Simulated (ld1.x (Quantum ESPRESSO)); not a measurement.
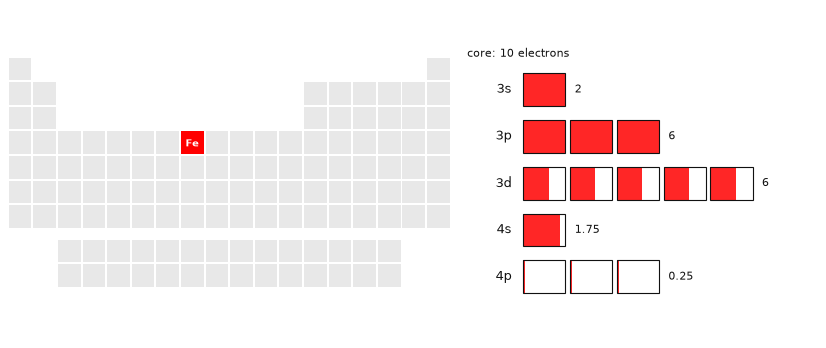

*Left, the place of iron in the periodic table; right, the valence shells of the reference configuration: a box for each of the 2l + 1 orbitals, shaded by the share of the shell that is filled, with the electron count at the right.*

# Run report: Fe, pseudopotential generation (part 1 of 2)

Iron (Fe, Z = 26), core [Ne], reference valence 3s2 3p6 3d6 4s1.75 4p0.25, valence charge 16. Computed at this level: PAW potential, PBEsol, scalar-relativistic, made with ld1.x (Quantum ESPRESSO) 7.5.

## Log
```
     Program LD1 v.7.5
     --------------------------- All-electron run ----------------------------

     Fe
     scalar relativistic calculation

     atomic number is 26.00
     dft =PBESOL   lsd =0 sic =0 latt =0  beta=0.20 tr2=1.0E-14
     Exchange-correlation= PBESOL
                           (   1   4  10   8   0   0   0)
     mesh =1191 r(mesh) = 101.18024 a.u. xmin = -7.00 dx = 0.01250
     1 Ry =  13.60569312 eV, c = 137.03599908

     n l     nl                  e(Ry)          e(Ha)          e(eV)
     1 0     1S 1( 2.00)      -513.9140      -256.9570     -6992.1564
     2 0     2S 1( 2.00)       -60.2160       -30.1080      -819.2800
     2 1     2P 1( 6.00)       -51.3340       -25.6670      -698.4349
     3 0     3S 1( 2.00)        -6.9257        -3.4628       -94.2283
     3 1     3P 1( 6.00)        -4.4384        -2.2192       -60.3876
     3 2     3D 1( 6.00)        -0.5863        -0.2932        -7.9774
     4 0     4S 1( 1.75)        -0.4119        -0.2059        -5.6036
     4 1     4P 1( 0.25)        -0.1125        -0.0562        -1.5300

     final scf error:  2.5E-15 reached in  28 iterations

     Etot =   -2542.452288 Ry,   -1271.226144 Ha,  -34591.825614 eV

     Ekin =    2572.562181 Ry,    1286.281091 Ha,   35001.491577 eV
     Encl =   -6081.437122 Ry,   -3040.718561 Ha,  -82742.167228 eV
     Eh   =    1075.057095 Ry,     537.528547 Ha,   14626.896922 eV
     Exc  =    -108.634442 Ry,     -54.317221 Ha,   -1478.046885 eV

     normalization and overlap integrals

     s(1S/1S) =  1.000000  <r> =   0.0585  <r2> =    0.0046  r(max) =   0.0385
     s(2S/2S) =  1.000000  <r> =   0.2672  <r2> =    0.0843  r(max) =   0.2213
     s(2P/2P) =  1.000000  <r> =   0.2357  <r2> =    0.0683  r(max) =   0.1790
     s(3S/3S) =  1.000000  <r> =   0.8113  <r2> =    0.7604  r(max) =   0.6990
     s(3P/3P) =  1.000000  <r> =   0.8583  <r2> =    0.8698  r(max) =   0.7167
     s(3D/3D) =  1.000000  <r> =   1.1373  <r2> =    1.7489  r(max) =   0.7078
     s(4S/4S) =  1.000000  <r> =   2.9554  <r2> =   10.1628  r(max) =   2.4095
     s(4P/4P) =  1.000000  <r> =   4.3571  <r2> =   22.9611  r(max) =   3.2524

     ------------------------ End of All-electron run ------------------------

     --------------------- Generating PAW atomic setup --------------------

      Generating local potential from pseudized AE potential:
      Matching radius rcloc =   1.2500
      Enforcing V''(0)=0 (lloc=-2)

      Local pseudo, rcloc= 1.242 Estimated cut-off energy=    20.50 Ry

      Computing core charge for nlcc:

       r > 0.94 : true rho core
      Core charge pseudized with two Bessel functions
      Integrated core pseudo-charge :   0.12
      Wfc-us  3S rcutus= 1.339  Estimated cut-off energy=    30.16 Ry
      Wfc-us  4S rcutus= 1.339  Estimated cut-off energy=    61.51 Ry
      Wfc-us  3P rcutus= 1.443  Estimated cut-off energy=    40.57 Ry
      Wfc-us  4P rcutus= 1.443  Estimated cut-off energy=    76.09 Ry
      Wfc-us  3D rcutus= 1.096  Estimated cut-off energy=    94.73 Ry
      Wfc-us  3D rcutus= 1.096  Estimated cut-off energy=   104.86 Ry

     Required augmentation: PSQ   radius:    1.450000

     Q pseudized with Bessel functions
     Expected ecutrho=     629.6836 due to l1=  2   l2=  2

     Estimated PAW energy = -326.126671 Ryd

     The PAW screened D coefficients
     0.03408     0.71729     0.00000     0.00000     0.00000     0.00000
     0.71729     0.07876     0.00000     0.00000     0.00000     0.00000
     0.00000     0.00000    -3.62076    -0.48155     0.00000     0.00000
     0.00000     0.00000    -0.48155    -0.41517     0.00000     0.00000
     0.00000     0.00000     0.00000     0.00000    -3.40597    -2.28254
     0.00000     0.00000     0.00000     0.00000    -2.28254    -1.51133

     The PAW descreened D coefficients (US)
    -2.06638    -1.22528     0.00000     0.00000     0.00000     0.00000
    -1.22528    -1.12786     0.00000     0.00000     0.00000     0.00000
     0.00000     0.00000     0.17026    -0.91409     0.00000     0.00000
     0.00000     0.00000    -0.91409    -0.95661     0.00000     0.00000
     0.00000     0.00000     0.00000     0.00000    -1.40832    -0.74107
     0.00000     0.00000     0.00000     0.00000    -0.74107    -0.32703

     ------------------- End of pseudopotential generation -------------------

     --------------------------- All-electron run ----------------------------

     Fe
     scalar relativistic calculation

     atomic number is 26.00
     dft = SLA  PW   PSX  PSC   lsd =0 sic =0 latt =0  beta=0.20 tr2=1.0E-14
     Exchange-correlation=  SLA  PW   PSX  PSC
                           (   1   4  10   8   0   0   0)
     mesh =1191 r(mesh) = 101.18024 a.u. xmin = -7.00 dx = 0.01250
     1 Ry =  13.60569312 eV, c = 137.03599908

     n l     nl                  e(Ry)          e(Ha)          e(eV)
     1 0     1S 1( 2.00)      -513.9140      -256.9570     -6992.1564
     2 0     2S 1( 2.00)       -60.2160       -30.1080      -819.2800
     2 1     2P 1( 6.00)       -51.3340       -25.6670      -698.4349
     3 0     3S 1( 2.00)        -6.9257        -3.4628       -94.2283
     3 1     3P 1( 6.00)        -4.4384        -2.2192       -60.3876
     3 2     3D 1( 6.00)        -0.5863        -0.2932        -7.9774
     4 0     4S 1( 1.75)        -0.4119        -0.2059        -5.6036
     4 1     4P 1( 0.25)        -0.1125        -0.0562        -1.5300

     final scf error:  2.5E-15 reached in  28 iterations

     Etot =   -2542.452288 Ry,   -1271.226144 Ha,  -34591.825614 eV

     Ekin =    2572.562181 Ry,    1286.281091 Ha,   35001.491577 eV
     Encl =   -6081.437122 Ry,   -3040.718561 Ha,  -82742.167228 eV
     Eh   =    1075.057095 Ry,     537.528547 Ha,   14626.896922 eV
     Exc  =    -108.634442 Ry,     -54.317221 Ha,   -1478.046885 eV

     normalization and overlap integrals

     s(1S/1S) =  1.000000  <r> =   0.0585  <r2> =    0.0046  r(max) =   0.0385
     s(2S/2S) =  1.000000  <r> =   0.2672  <r2> =    0.0843  r(max) =   0.2213
     s(2P/2P) =  1.000000  <r> =   0.2357  <r2> =    0.0683  r(max) =   0.1790
     s(3S/3S) =  1.000000  <r> =   0.8113  <r2> =    0.7604  r(max) =   0.6990
     s(3P/3P) =  1.000000  <r> =   0.8583  <r2> =    0.8698  r(max) =   0.7167
     s(3D/3D) =  1.000000  <r> =   1.1373  <r2> =    1.7489  r(max) =   0.7078
     s(4S/4S) =  1.000000  <r> =   2.9554  <r2> =   10.1628  r(max) =   2.4095
     s(4P/4P) =  1.000000  <r> =   4.3571  <r2> =   22.9611  r(max) =   3.2524

     ------------------------ End of All-electron run ------------------------

     Computing logarithmic derivative in   1.60508
     Computing logarithmic derivative in   1.60508
     Computing the partial wave expansion
     R is outside the sphere for l=    0 j= 0.00
     R is outside the sphere for l=    0 j= 0.00
     R is outside the sphere for l=    1 j= 0.00
     R is outside the sphere for l=    1 j= 0.00
     R is outside the sphere for l=    2 j= 0.00
     R is outside the sphere for l=    2 j= 0.00

     ---------------------- Testing the pseudopotential ----------------------

     Fe
     scalar relativistic calculation

     atomic number is 26.00   valence charge is 16.00
     dft = SLA  PW   PSX  PSC   lsd =0 sic =0 latt =0  beta=0.20 tr2=1.0E-14
     mesh =1191 r(mesh) = 101.18024 xmin = -7.00 dx = 0.01250

     n l     nl             e AE (Ry)        e PS (Ry)    De AE-PS (Ry)
     1 0     3S   1( 2.00)       -6.92566       -6.92561       -0.00004
     2 1     3P   1( 6.00)       -4.43841       -4.43837       -0.00004
     3 2     3D   1( 6.00)       -0.58633       -0.58630       -0.00002
     2 0     4S   1( 1.75)       -0.41186       -0.41185       -0.00001
     3 1     4P   1( 0.25)       -0.11245       -0.11245       -0.00000

     eps = 3.9E-15  iter = 14

     Etot =   -2542.452288 Ry,   -1271.226144 Ha,  -34591.825614 eV
     Etotps =  -326.126673 Ry,    -163.063336 Ha,   -4437.179431 eV

     Ekin =     280.267194 Ry,     140.133597 Ha,    3813.229440 eV
     Encl =    -708.036395 Ry,    -354.018197 Ha,   -9633.325906 eV
     Ehrt =     210.277074 Ry,     105.138537 Ha,    2860.965345 eV
     Ecxc =    -108.634547 Ry,     -54.317274 Ha,   -1478.048310 eV
     (Ecc =      -0.094937 Ry,      -0.047468 Ha,      -1.291679 eV)

     ---------------------- End of pseudopotential test ----------------------
```

## Output of the test run (extracts)
```
     ---------------------- Testing the pseudopotential ----------------------

     Fe
     scalar relativistic calculation

     atomic number is 26.00   valence charge is 16.00
     dft =SLA  PW   PSX  PSC   lsd =0 sic =0 latt =0  beta=0.20 tr2=1.0E-14
     mesh =1191 r(mesh) = 101.18024 xmin = -7.00 dx = 0.01250

     n l     nl             e AE (Ry)        e PS (Ry)    De AE-PS (Ry)
     1 0     3S   1( 2.00)       -6.92566       -6.92561       -0.00004
     2 1     3P   1( 6.00)       -4.43841       -4.43837       -0.00004
     3 2     3D   1( 6.00)       -0.58633       -0.58630       -0.00002
     2 0     4S   1( 1.75)       -0.41186       -0.41185       -0.00001
     3 1     4P   1( 0.25)       -0.11245       -0.11245       -0.00000

     eps = 7.4E-15  iter = 28

     Etot =   -2542.452288 Ry,   -1271.226144 Ha,  -34591.825614 eV
     Etotps =  -326.126672 Ry,    -163.063336 Ha,   -4437.179421 eV

     Ekin =     280.267196 Ry,     140.133598 Ha,    3813.229457 eV
     Encl =    -708.036395 Ry,    -354.018197 Ha,   -9633.325910 eV
     Ehrt =     210.277074 Ry,     105.138537 Ha,    2860.965342 eV
     Ecxc =    -108.634547 Ry,     -54.317274 Ha,   -1478.048310 eV
     (Ecc =      -0.094937 Ry,      -0.047468 Ha,      -1.291679 eV)

     ---------------------- End of pseudopotential test ----------------------

     ---------------------- Testing the pseudopotential ----------------------

     Fe
     scalar relativistic calculation

     atomic number is 26.00   valence charge is 16.00
     dft =SLA  PW   PSX  PSC   lsd =0 sic =0 latt =0  beta=0.20 tr2=1.0E-14
     mesh =1191 r(mesh) = 101.18024 xmin = -7.00 dx = 0.01250

     n l     nl             e AE (Ry)        e PS (Ry)    De AE-PS (Ry)
     1 0     3S   1( 2.00)       -6.89168       -6.89164       -0.00004
     2 1     3P   1( 6.00)       -4.40434       -4.40430       -0.00004
     3 2     3D   1( 6.00)       -0.55338       -0.55336       -0.00002
     2 0     4S   1( 2.00)       -0.39031       -0.39030       -0.00001
     3 1     4P   1( 0.00)       -0.09549       -0.09549       -0.00000

     eps = 7.1E-15  iter = 24

     Etot =   -2542.526533 Ry,   -1271.263267 Ha,  -34592.835771 eV
     Etotps =  -326.200924 Ry,    -163.100462 Ha,   -4438.189668 eV
     dEtot_ae =      -0.074245 Ry
     dEtot_ps =      -0.074252 Ry,   Delta E=       0.000007 Ry

     Ekin =     280.344698 Ry,     140.172349 Ha,    3814.283925 eV
     Encl =    -708.680336 Ry,    -354.340168 Ha,   -9642.087171 eV
     Ehrt =     210.799442 Ry,     105.399721 Ha,    2868.072518 eV
     Ecxc =    -108.664728 Ry,     -54.332364 Ha,   -1478.458940 eV
     (Ecc =      -0.094937 Ry,      -0.047468 Ha,      -1.291679 eV)

     ---------------------- End of pseudopotential test ----------------------

     ---------------------- Testing the pseudopotential ----------------------

     Fe
     scalar relativistic calculation

     atomic number is 26.00   valence charge is 16.00
     dft =SLA  PW   PSX  PSC   lsd =0 sic =0 latt =0  beta=0.20 tr2=1.0E-14
     mesh =1191 r(mesh) = 101.18024 xmin = -7.00 dx = 0.01250

     n l     nl             e AE (Ry)        e PS (Ry)    De AE-PS (Ry)
     1 0     3S   1( 2.00)       -7.51873       -7.51871       -0.00002
     2 1     3P   1( 6.00)       -5.03237       -5.03237       -0.00001
     3 2     3D   1( 6.00)       -1.17477       -1.17474       -0.00003
     2 0     4S   1( 1.00)       -0.90596       -0.90595       -0.00001
     3 1     4P   1( 0.00)       -0.53612       -0.53611       -0.00001

     eps = 7.8E-15  iter = 11

     Etot =   -2541.883795 Ry,   -1270.941898 Ha,  -34584.090870 eV
     Etotps =  -325.558132 Ry,    -162.779066 Ha,   -4429.444032 eV
     dEtot_ae =       0.568493 Ry
     dEtot_ps =       0.568541 Ry,   Delta E=      -0.000047 Ry

     Ekin =     279.670183 Ry,     139.835092 Ha,    3805.106686 eV
     Encl =    -698.097840 Ry,    -349.048920 Ha,   -9498.104984 eV
     Ehrt =     201.160952 Ry,     100.580476 Ha,    2736.934177 eV
     Ecxc =    -108.291426 Ry,     -54.145713 Ha,   -1473.379912 eV
     (Ecc =      -0.094937 Ry,      -0.047468 Ha,      -1.291679 eV)

     ---------------------- End of pseudopotential test ----------------------

     ---------------------- Testing the pseudopotential ----------------------

     Fe
     scalar relativistic calculation

     atomic number is 26.00   valence charge is 16.00
     dft =SLA  PW   PSX  PSC   lsd =0 sic =0 latt =0  beta=0.20 tr2=1.0E-14
     mesh =1191 r(mesh) = 101.18024 xmin = -7.00 dx = 0.01250

     n l     nl             e AE (Ry)        e PS (Ry)    De AE-PS (Ry)
     1 0     3S   1( 2.00)       -8.24446       -8.24453        0.00007
     2 1     3P   1( 6.00)       -5.75858       -5.75868        0.00009
     3 2     3D   1( 6.00)       -1.88776       -1.88774       -0.00002
     2 0     4S   1( 0.00)       -1.46946       -1.46947        0.00001
     3 1     4P   1( 0.00)       -1.03466       -1.03465       -0.00001

     eps = 7.3E-15  iter = 14

     Etot =   -2540.699320 Ry,   -1270.349660 Ha,  -34567.975261 eV
     Etotps =  -324.373550 Ry,    -162.186775 Ha,   -4413.326984 eV
     dEtot_ae =       1.752969 Ry
     dEtot_ps =       1.753122 Ry,   Delta E=      -0.000153 Ry

     Ekin =     278.409400 Ry,     139.204700 Ha,    3787.952861 eV
     Encl =    -685.548654 Ry,    -342.774327 Ha,   -9327.364611 eV
     Ehrt =     190.675253 Ry,      95.337627 Ha,    2594.268980 eV
     Ecxc =    -107.909549 Ry,     -53.954775 Ha,   -1468.184213 eV
     (Ecc =      -0.094937 Ry,      -0.047468 Ha,      -1.291679 eV)

     ---------------------- End of pseudopotential test ----------------------

     ---------------------- Testing the pseudopotential ----------------------

     Fe
     scalar relativistic calculation

     atomic number is 26.00   valence charge is 16.00
     dft =SLA  PW   PSX  PSC   lsd =0 sic =0 latt =0  beta=0.20 tr2=1.0E-14
     mesh =1191 r(mesh) = 101.18024 xmin = -7.00 dx = 0.01250

     n l     nl             e AE (Ry)        e PS (Ry)    De AE-PS (Ry)
     1 0     3S   1( 2.00)       -7.12003       -7.12018        0.00015
     2 1     3P   1( 6.00)       -4.64562       -4.64581        0.00019
     3 2     3D   1( 7.00)       -0.84291       -0.84290       -0.00001
     2 0     4S   1( 0.00)       -0.78389       -0.78391        0.00002
     3 1     4P   1( 0.00)       -0.44991       -0.44992        0.00001

     eps = 5.3E-15  iter = 17

     Etot =   -2542.041982 Ry,   -1271.020991 Ha,  -34586.243109 eV
     Etotps =  -325.716217 Ry,    -162.858108 Ha,   -4431.594888 eV
     dEtot_ae =       0.410307 Ry
     dEtot_ps =       0.410456 Ry,   Delta E=      -0.000149 Ry

     Ekin =     279.531354 Ry,     139.765677 Ha,    3803.217820 eV
     Encl =    -703.113498 Ry,    -351.556749 Ha,   -9566.346490 eV
     Ehrt =     206.658085 Ry,     103.329043 Ha,    2811.726489 eV
     Ecxc =    -108.792157 Ry,     -54.396079 Ha,   -1480.192708 eV
     (Ecc =      -0.094937 Ry,      -0.047468 Ha,      -1.291679 eV)

     ---------------------- End of pseudopotential test ----------------------

     ---------------------- Testing the pseudopotential ----------------------

     Fe
     scalar relativistic calculation

     atomic number is 26.00   valence charge is 16.00
     dft =SLA  PW   PSX  PSC   lsd =0 sic =0 latt =0  beta=0.20 tr2=1.0E-14
     mesh =1191 r(mesh) = 101.18024 xmin = -7.00 dx = 0.01250

     n l     nl             e AE (Ry)        e PS (Ry)    De AE-PS (Ry)
     1 0     3S   1( 2.00)       -9.61863       -9.61873        0.00010
     2 1     3P   1( 6.00)       -7.11442       -7.11450        0.00009
     3 2     3D   1( 5.00)       -3.17346       -3.17354        0.00008
     2 0     4S   1( 0.00)       -2.27969       -2.27989        0.00020
     3 1     4P   1( 0.00)       -1.75335       -1.75351        0.00017

     eps = 5.7E-15  iter = 15

     Etot =   -2538.186606 Ry,   -1269.093303 Ha,  -34533.788044 eV
     Etotps =  -321.860753 Ry,    -160.930376 Ha,   -4379.138628 eV
     dEtot_ae =       4.265683 Ry
     dEtot_ps =       4.265920 Ry,   Delta E=      -0.000237 Ry

     Ekin =     276.094649 Ry,     138.047325 Ha,    3756.459070 eV
     Encl =    -663.596135 Ry,    -331.798067 Ha,   -9028.685364 eV
     Ehrt =     172.359979 Ry,      86.179989 Ha,    2345.076980 eV
     Ecxc =    -106.719246 Ry,     -53.359623 Ha,   -1451.989314 eV
     (Ecc =      -0.094937 Ry,      -0.047468 Ha,      -1.291679 eV)

     ---------------------- End of pseudopotential test ----------------------

     ---------------------- Testing the pseudopotential ----------------------

     Fe
     scalar relativistic calculation

     atomic number is 26.00   valence charge is 16.00
     dft =SLA  PW   PSX  PSC   lsd =0 sic =0 latt =0  beta=0.20 tr2=1.0E-14
     mesh =1191 r(mesh) = 101.18024 xmin = -7.00 dx = 0.01250

     n l     nl             e AE (Ry)        e PS (Ry)    De AE-PS (Ry)
     1 0     3S   1( 1.00)       -8.09598       -8.09553       -0.00045
     2 1     3P   1( 6.00)       -5.59155       -5.59125       -0.00029
     3 2     3D   1( 6.00)       -1.66116       -1.66044       -0.00072
     2 0     4S   1( 2.00)       -1.04371       -1.04376        0.00005
     3 1     4P   1( 0.00)       -0.62796       -0.62808        0.00012

     eps = 9.5E-15  iter = 19

     Etot =   -2535.056796 Ry,   -1267.528398 Ha,  -34491.204817 eV
     Etotps =  -318.729923 Ry,    -159.364962 Ha,   -4336.541525 eV
     dEtot_ae =       7.395492 Ry
     dEtot_ps =       7.396749 Ry,   Delta E=      -0.001257 Ry

     Ekin =     271.589609 Ry,     135.794804 Ha,    3695.164870 eV
     Encl =    -676.623117 Ry,    -338.311558 Ha,   -9205.926490 eV
     Ehrt =     193.557940 Ry,      96.778970 Ha,    2633.489934 eV
     Ecxc =    -107.254355 Ry,     -53.627177 Ha,   -1459.269840 eV
     (Ecc =      -0.094937 Ry,      -0.047468 Ha,      -1.291679 eV)

     ---------------------- End of pseudopotential test ----------------------

     ---------------------- Testing the pseudopotential ----------------------

     Fe
     scalar relativistic calculation

     atomic number is 26.00   valence charge is 16.00
     dft =SLA  PW   PSX  PSC   lsd =0 sic =0 latt =0  beta=0.20 tr2=1.0E-14
     mesh =1191 r(mesh) = 101.18024 xmin = -7.00 dx = 0.01250

     n l     nl             e AE (Ry)        e PS (Ry)    De AE-PS (Ry)
     1 0     3S   1( 2.00)       -6.55804       -6.55818        0.00015
     2 1     3P   1( 6.00)       -4.08082       -4.08099        0.00017
     3 2     3D   1( 7.00)       -0.28171       -0.28174        0.00003
     2 0     4S   1( 1.00)       -0.31314       -0.31316        0.00002
     3 1     4P   1( 0.00)       -0.06039       -0.06041        0.00002

     eps = 3.8E-15  iter = 13

     Etot =   -2542.585374 Ry,   -1271.292687 Ha,  -34593.636338 eV
     Etotps =  -326.259695 Ry,    -163.129847 Ha,   -4438.989286 eV
     dEtot_ae =      -0.133086 Ry
     dEtot_ps =      -0.133023 Ry,   Delta E=      -0.000063 Ry

     Ekin =     280.141206 Ry,     140.070603 Ha,    3811.515281 eV
     Encl =    -712.759970 Ry,    -356.379985 Ha,   -9697.593416 eV
     Ehrt =     215.412859 Ry,     107.706429 Ha,    2930.841249 eV
     Ecxc =    -109.053790 Ry,     -54.526895 Ha,   -1483.752400 eV
     (Ecc =      -0.094937 Ry,      -0.047468 Ha,      -1.291679 eV)

     ---------------------- End of pseudopotential test ----------------------
```

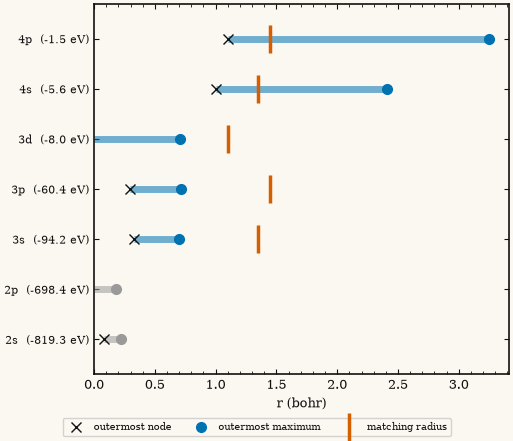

*Outer shells of the all-electron reference atom: each bar runs from the outermost node (or the nucleus) to the outermost maximum of u(r); the tick is the radius chosen for the pseudo-wave. Shells without a tick have no pseudo-wave of their own. Levels, nodes and maxima are from ld1.x, scalar-relativistic.*

- Radii against the shells: 3s: 1.35 bohr, outside the maximum; 3p: 1.45 bohr, outside the maximum; 3d: 1.10 bohr, outside the maximum; 4s: 1.35 bohr, between node and maximum; 4p: 1.45 bohr, between node and maximum.

(Continued in part 2.) Outcome of the run: generated.

Run time: the calculation behind this took 2.1 s of wall time on one thread (processor not recorded).
